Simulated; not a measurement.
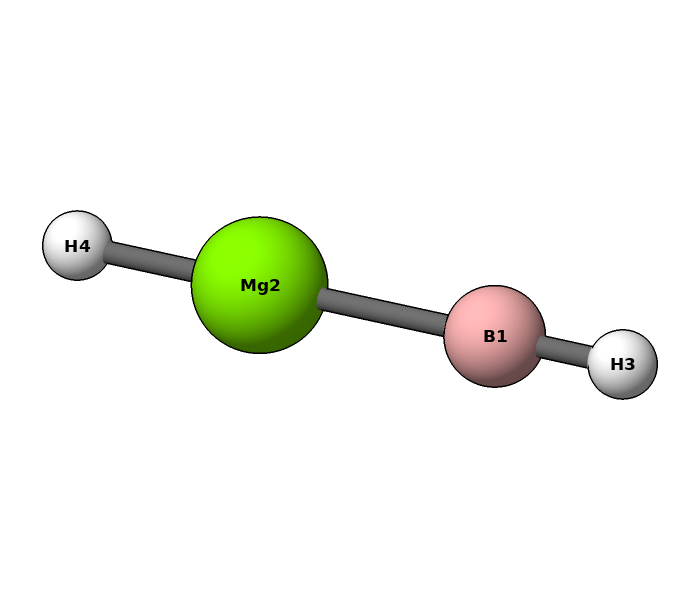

The questions are on Mulliken charges. Charge 0, doublet. The computed structure is the end point of a PBE0-D4/def2-TZVP optimisation. No frequency run is at hand to confirm it as a minimum. Level of theory: UKS PBE0-D4/def2-TZVP.

List the Mulliken charges.

```csv
atom,value (e)
B1,−0.17
Mg2,0.25
H3,0.07
H4,−0.15
```

Mulliken values depend strongly on the basis set and can even reverse the polarity of a bond.

Time and hardware: the PBE0-D4/def2-TZVP relaxation behind this (4 atoms in its input) took 80 s of wall time on 2 threads of Arm Neoverse V2. The host was shared, so the time is rough. The program was a development build.
